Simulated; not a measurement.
# 4 CH3CH2OH in a periodic box: molecular dynamics

The plan is to see how the packed molecules move, order and perhaps react. The start is relaxed first. Runs: 30 steps of 0.5 fs under a Langevin thermostat at 400 K; 30 steps of 0.5 fs under a Nosé-Hoover thermostat at 400 K. The molecules were packed at random to 0.717 g/cm³.

All numbers below are computed with an electronic-structure code (DFT r2SCAN+D3(BJ), plane waves, PAW, scalar-relativistic, no spin polarisation).

## 1. The structure to begin with

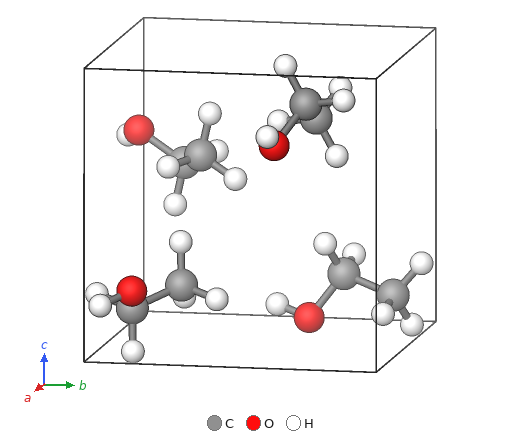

Start, viewed slightly off an axis; carbon grey, oxygen red, hydrogen white. Each atom of the cell is drawn once.

Its coordinates follow in the input file.

## 2. Preparing the start

File input.yaml:

```yaml
crystal:
  lattice:
    - [7.529072, 0.0, 0.0]
    - [0.0, 7.529072, 0.0]
    - [0.0, 0.0, 7.529072]
  atoms:
    - { symbol: C, position: [0.4178846, 0.263739, 0.5975209] }
    - { symbol: C, position: [0.2482055, 0.1732992, 0.5395944] }
    - { symbol: O, position: [0.2320127, 0.0144741, 0.6417056] }
    - { symbol: H, position: [0.1232275, -0.0445662, 0.6053252] }
    - { symbol: H, position: [0.1340516, 0.2615556, 0.5618929] }
    - { symbol: H, position: [0.2534669, 0.1432478, 0.3968122] }
    - { symbol: H, position: [0.4380264, 0.3871329, 0.5236587] }
    - { symbol: H, position: [0.4119155, 0.2944659, 0.7391076] }
    - { symbol: H, position: [0.5311891, 0.1762984, 0.5742227] }
    - { symbol: C, position: [0.6751077, 0.7123639, 0.7838736] }
    - { symbol: C, position: [0.859547, 0.7149389, 0.8632545] }
    - { symbol: O, position: [0.9748499, 0.6299697, 0.7391586] }
    - { symbol: H, position: [1.093786, 0.6310208, 0.7891249] }
    - { symbol: H, position: [0.9017312, 0.8525164, 0.8879616] }
    - { symbol: H, position: [0.86011, 0.6449673, 0.9913997] }
    - { symbol: H, position: [0.5799294, 0.7759765, 0.8732151] }
    - { symbol: H, position: [0.6746112, 0.7828827, 0.6571714] }
    - { symbol: H, position: [0.6330394, 0.5755798, 0.7604868] }
    - { symbol: C, position: [0.3599146, 0.9115454, 0.1333921] }
    - { symbol: C, position: [0.2960318, 0.7294365, 0.1889002] }
    - { symbol: O, position: [0.3168365, 0.6150402, 0.0392507] }
    - { symbol: H, position: [0.276069, 0.497603, 0.0737478] }
    - { symbol: H, position: [0.3739546, 0.681323, 0.3026133] }
    - { symbol: H, position: [0.1562912, 0.7357686, 0.2307333] }
    - { symbol: H, position: [0.3473198, 1.0059337, 0.2430259] }
    - { symbol: H, position: [0.4990251, 0.9051596, 0.0929684] }
    - { symbol: H, position: [0.28162, 0.9595407, 0.0211737] }
    - { symbol: C, position: [0.6876078, 0.2541291, 0.2010422] }
    - { symbol: C, position: [0.8151627, 0.1115051, 0.1400999] }
    - { symbol: O, position: [0.9803441, 0.1434574, 0.2273265] }
    - { symbol: H, position: [1.0631995, 0.0523384, 0.1889098] }
    - { symbol: H, position: [0.7628946, -0.0205309, 0.1740418] }
    - { symbol: H, position: [0.8308665, 0.1167472, -0.0049636] }
    - { symbol: H, position: [0.5576972, 0.2368832, 0.1384869] }
    - { symbol: H, position: [0.6713472, 0.247962, 0.345001] }
    - { symbol: H, position: [0.7392385, 0.3850773, 0.1662079] }
basis:
  ecutwfc: 500.0
kpoints:
  mp_grid: { grid: [1, 1, 1] }
hamiltonian:
  xc: r2scan
  dispersion: d3bj
scf:
  occupations: { method: fermi_dirac, width: 0.02 }
  lower_state_search: "off"
relax:
  f_tol: 0.3
  max_steps: 15
  adjacent_minimum: "off"
output:
  write_density: true
  write_potential: true
  elf: true
  volumetric_format: npy
```

On the command line:

```sh
$ dft run input.yaml --threads 1 --pin off --max-ram 3072MiB --backend cpu --events-out ev --progress --plain --runs-dir out
```

Standard output, shortened:

```text
Warning: the engine holds no damping parameters fitted to this dispersion correction and functional, so the run takes those fitted to r2scan beside the three-body term, which d3bj leaves out (hamiltonian.dispersion, under Limitations)
Warning: RAYON_NUM_THREADS=1 ignored (pool sized by the plan → 1); use --threads N
[...]
Pseudopotentials: kind: paw
Pseudopotential: C, paw, valence charge 4, recommended cutoff 500 eV (meta_gga), C.paw
Pseudopotential: O, paw, valence charge 6, recommended cutoff 500 eV (meta_gga), O.paw
Pseudopotential: H, paw, valence charge 1, recommended cutoff 500 eV (meta_gga), H.paw
Functional definition: r2SCAN
[...]
Crystal: 36 atoms, lattice volume = 426.800 Å³
Basis set: ecut = 500 eV, 10827 PW (Γ), exchange–correlation on 240×240×240 points (64 copies of the dense FFT grid, shifted against one another)
Bands: 76, of which v1, the nominal top of the filled ones, is band 40 counted from 1 (39 counted from 0)
Symmetry: 1 space group operations
Space group: P1 (ITA 1), of the structure as read, at distance tolerance 7.5e-5 Å
k-points: 1
[...]
SCF iter   1: F=-4673.190963 eV  HF=-4673.864881 eV  |F-HF|=6.74e-1  |Δ(HF+E_count)|=         —  Δρ=5.81e-3  dr2=1.48e-1  dr2_τ=2.27e0  ethr=1.77e-3  ⟨swp⟩=6.0  Hψ=363  notcnv=0  defer=9
[...]
relax step   1: F+E_penalty+E_count = -4673.26164496 eV  Δ(F+E_penalty+E_count) = +0.000e0 eV  max|allowed force component| = 6.047e-1 eV/Å  Δτ_max = 0.0000 Å  (7 SCF iters, dr2 threshold 1.00e-4 eV, accepted)
[...]
relax step   5: F+E_penalty+E_count = -4673.74792276 eV  Δ(F+E_penalty+E_count) = -8.293e-2 eV  max|allowed force component| = 3.588e-1 eV/Å  Δτ_max = 0.1924 Å  (9 SCF iters, accepted)
[...]
relax step   6: F+E_penalty+E_count = -4673.82988047 eV  Δ(F+E_penalty+E_count) = -8.196e-2 eV  max|allowed force component| = 2.656e-1 eV/Å  Δτ_max = 0.1938 Å  (6 SCF iters, dr2 threshold 1.00e-4 eV, accepted)
```

## 3. The log goes on: start relaxed

The log, continued, shortened:

```text
[...]
relax step   7: F+E_penalty+E_count = -4673.82988285 eV  Δ(F+E_penalty+E_count) = -2.374e-6 eV  max|allowed force component| = 2.656e-1 eV/Å  Δτ_max = 0.0000 Å  (4 SCF iters, accepted)
NSCF: frozen V_eff on 1 k-points
[...]
NSCF: frozen V_eff on 1 k-points
[...]
WARN: The input density's exchange-correlation potential varies sharply where the density is thin. Do not read a vacuum level from v_tot or v_xc, or from such a field of the output density. On a cell that repeats whose density bears no net charge and no dipole along the vacuum's axis use [...]
    - { symbol: O, position: [0.9983336595647476, 0.17929786476010426, 0.1592233606679604] }
    - { symbol: H, position: [1.0720172254706972, 0.09340891621467919, 0.09949902163239861] }
    - { symbol: H, position: [0.7753079494541136, 0.016223855065283704, 0.1411443738127654] }
    - { symbol: H, position: [0.808612920117646, 0.1614350761792862, -0.04203073937483895] }
    - { symbol: H, position: [0.5629926497295433, 0.2701727060201435, 0.14715229117477585] }
    - { symbol: H, position: [0.7043528960261037, 0.27352015696941145, 0.3359965848721815] }
    - { symbol: H, position: [0.7422207729693057, 0.4212738968118656, 0.1563020759714498] }
```

It took 3.3 min on 1 thread of Intel Xeon Platinum 8488C (Sapphire Rapids), shared host; peak memory 1.4 GiB.

Relaxation path:

| step | energy from step 1 (eV/cell) | largest force component (eV/Å) |
| --- | --- | --- |
| 1 | 0.0000 | 0.6047 |
| 2 | -0.2001 | 0.1920 |
| 3 | -0.3121 | 0.2042 |
| 4 | -0.4033 | 0.1876 |
| 5 | -0.4863 | 0.3588 |
| 6 | -0.5682 | 0.2656 |
| 7 | -0.5682 | 0.2656 |

Step 1 is the start. Step 7 solves the same geometry again.

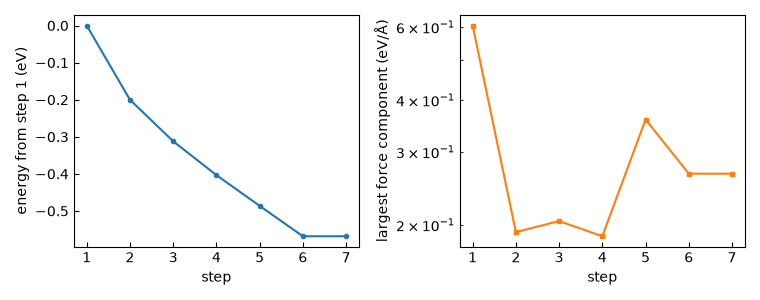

How energy and force went from step to step.

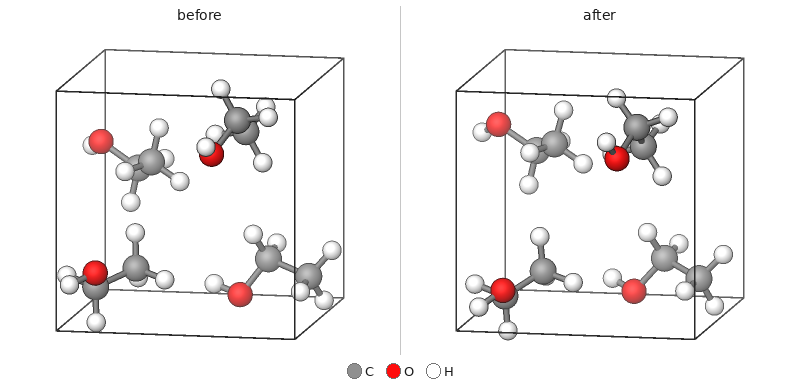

Before and after, at one scale. Each atom of the cell is drawn once.

The largest move, 0.74 Å, is shared by several atoms, H31 among them.

## 4. Run 1

30 steps of 0.5 fs under a Langevin thermostat at 400 K, from the relaxed start. H is given a mass of 2.014 u.

File input.yaml:

```yaml
crystal:
  lattice:
    - [7.529072, 0.0, 0.0]
    - [0.0, 7.529072, 0.0]
    - [0.0, 0.0, 7.529072]
  atoms:
    - { symbol: C, position: [0.3878535, 0.26997156, 0.66774288] }
    - { symbol: C, position: [0.22820539, 0.16277584, 0.60864602] }
    - { symbol: O, position: [0.22594425, 0.0028839, 0.71166534] }
    - { symbol: H, position: [0.1433516, -0.08288949, 0.6614154] }
    - { symbol: H, position: [0.10573436, 0.23947154, 0.62885438] }
    - { symbol: H, position: [0.23710033, 0.13201019, 0.46632994] }
    - { symbol: H, position: [0.39897001, 0.39259217, 0.59101064] }
    - { symbol: H, position: [0.37735644, 0.30625008, 0.80771913] }
    - { symbol: H, position: [0.50947317, 0.19241037, 0.64971791] }
    - { symbol: C, position: [0.73039022, 0.7131114, 0.73242851] }
    - { symbol: C, position: [0.89879824, 0.72028963, 0.84141975] }
    - { symbol: O, position: [1.04539823, 0.6671164, 0.73382478] }
    - { symbol: H, position: [1.14116292, 0.64271378, 0.81780932] }
    - { symbol: H, position: [0.92137873, 0.85613481, 0.89196252] }
    - { symbol: H, position: [0.88672622, 0.63254534, 0.95772917] }
    - { symbol: H, position: [0.61690891, 0.76164447, 0.8086265] }
    - { symbol: H, position: [0.74349245, 0.79477967, 0.61308439] }
    - { symbol: H, position: [0.7028468, 0.57653351, 0.69128052] }
    - { symbol: C, position: [0.34664101, 0.86747635, 0.12004726] }
    - { symbol: C, position: [0.24937375, 0.70300927, 0.18222726] }
    - { symbol: O, position: [0.24923689, 0.5755694, 0.03993437] }
    - { symbol: H, position: [0.18516058, 0.47169049, 0.07999334] }
    - { symbol: H, position: [0.31491066, 0.64544766, 0.29896763] }
    - { symbol: H, position: [0.11204152, 0.73555785, 0.21992115] }
    - { symbol: H, position: [0.34334156, 0.96903467, 0.22372839] }
    - { symbol: H, position: [0.48579633, 0.83708087, 0.09138727] }
    - { symbol: H, position: [0.28840473, 0.92071706, -0.00222448] }
    - { symbol: C, position: [0.70015546, 0.28701618, 0.1915059] }
    - { symbol: C, position: [0.81811997, 0.15050475, 0.10340203] }
    - { symbol: O, position: [0.99833366, 0.17929786, 0.15922336] }
    - { symbol: H, position: [1.07201723, 0.09340892, 0.09949902] }
    - { symbol: H, position: [0.77530795, 0.01622386, 0.14114437] }
    - { symbol: H, position: [0.80861292, 0.16143508, -0.04203074] }
    - { symbol: H, position: [0.56299265, 0.27017271, 0.14715229] }
    - { symbol: H, position: [0.7043529, 0.27352016, 0.33599658] }
    - { symbol: H, position: [0.74222077, 0.4212739, 0.15630208] }
basis:
  ecutwfc: 500.0
kpoints:
  mp_grid: { grid: [1, 1, 1] }
hamiltonian:
  xc: r2scan
  dispersion: d3bj
scf:
  occupations: { method: fermi_dirac, width: 0.02 }
  lower_state_search: "off"
md:
  timestep: 0.5
  n_steps: 30
  ensemble: nvt_langevin
  temperature: 400.0
  initial_velocities: maxwell_boltzmann
  seed: 382020
  friction: 0.02
  masses: [{ species: H, mass: 2.014 }]
```

On the command line:

```sh
$ dft run input.yaml --threads 1 --pin off --max-ram 3072MiB --backend cpu --events-out ev --progress --plain --runs-dir out
```

Standard output, shortened:

```text
Warning: md: disabling space-group detection — thermal motion breaks the input geometry's symmetry, so no spatial operation reduces the k-mesh or symmetrises the density; time reversal is kept, so that k and −k are solved as one point where they differ and the mesh holds both, and exact [...]
Warning: the engine holds no damping parameters fitted to this dispersion correction and functional, so the run takes those fitted to r2scan beside the three-body term, which d3bj leaves out (hamiltonian.dispersion, under Limitations)
Warning: RAYON_NUM_THREADS=1 ignored (pool sized by the plan → 1); use --threads N
[...]
[... 1 set-up line as earlier in the session ...]
[...]
Basis set: ecut = 500 eV, 10827 PW (Γ), exchange–correlation on 240×240×240 points (64 copies of the dense FFT grid, shifted against one another)
Bands: 76, of which v1, the nominal top of the filled ones, is band 40 counted from 1 (39 counted from 0)
[... 1 set-up line as earlier in the session ...]
k-points: 1
[...]
SCF iter   1: F=-4673.764947 eV  HF=-4674.421147 eV  |F-HF|=6.56e-1  |Δ(HF+E_count)|=         —  Δρ=5.60e-3  dr2=1.32e-1  dr2_τ=2.25e0  ethr=1.77e-3  ⟨swp⟩=6.0  Hψ=364  notcnv=0  defer=10
[...]
md step     0: t =     0.00 fs  T =   388.9 K  F+E_penalty+E_count = -4673.82988289 eV  E_kin = 1.809640 eV  (9 SCF iters)
[...]
md step     6: t =     3.00 fs  T =   261.7 K  F+E_penalty+E_count = -4673.20589012 eV  E_kin = 1.217816 eV  (5 SCF iters)
[...]
md step     7: t =     3.50 fs  T =   234.0 K  F+E_penalty+E_count = -4673.09210854 eV  E_kin = 1.088839 eV  (5 SCF iters)
```

## 5. The log goes on: dynamics from the start

Output, continued, shortened:

```text
[...]
md step     8: t =     4.00 fs  T =   215.7 K  F+E_penalty+E_count = -4673.00652846 eV  E_kin = 1.003703 eV  (5 SCF iters)
[...]
md step    13: t =     6.50 fs  T =   203.2 K  F+E_penalty+E_count = -4672.88644417 eV  E_kin = 0.945609 eV  (5 SCF iters)
[...]
md step    18: t =     9.00 fs  T =   172.0 K  F+E_penalty+E_count = -4672.70469136 eV  E_kin = 0.800209 eV  (5 SCF iters)
[...]
  atom   3  O      0.61410661    -0.59502976     1.00094942
  atom   4  H     -0.23787395    -0.74018632     0.11664274
  atom   5  H     -0.75858230     0.88259254    -0.33531295
  atom   6  H      0.34823453     0.57397037    -0.30898447
  atom   7  H      0.03200675    -0.52501940     0.01505859
  atom   8  H     -0.01009751     0.21554192    -1.03426215
[...]
--- MD trajectory: 30 steps, t = 0.0 → 15.0 fs ---
  final state: T = 313.4 K   F+E_penalty+E_count = -4673.16205603 eV   E_kin = 1.458295 eV
```

It took 11 min on 1 thread of Intel Xeon Platinum 8488C (Sapphire Rapids), shared host; peak memory 1.4 GiB.

[end of part 1 of 3]
